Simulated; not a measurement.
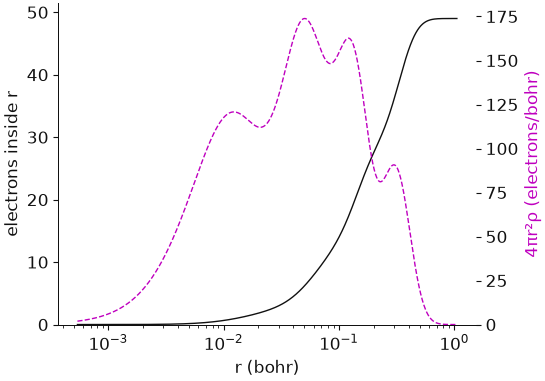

System: the Np⁴⁴⁺ ion, configuration [Kr] 4d10 4f3 (high spin). The calculation used the in-house radial solver at this level: non-relativistic Kohn-Sham, PBE, spin-polarised, spherical densities, point nucleus.

The plot shows the number of electrons inside radius r (solid) and the radial density 4πr²ρ (dashed).

### What does the plot show?

The count levels off at 49 electrons. Half of them lie within 0.170 bohr, 90 % within 0.403 bohr and 99 % within 0.568 bohr. The radial density has minima at 0.0207, 0.0838 and 0.228 bohr, where the count stands at 1.9, 11.6 and 29.9; these part the shells that the density resolves.

The run behind this took 0.17 s on one thread (processor not recorded).
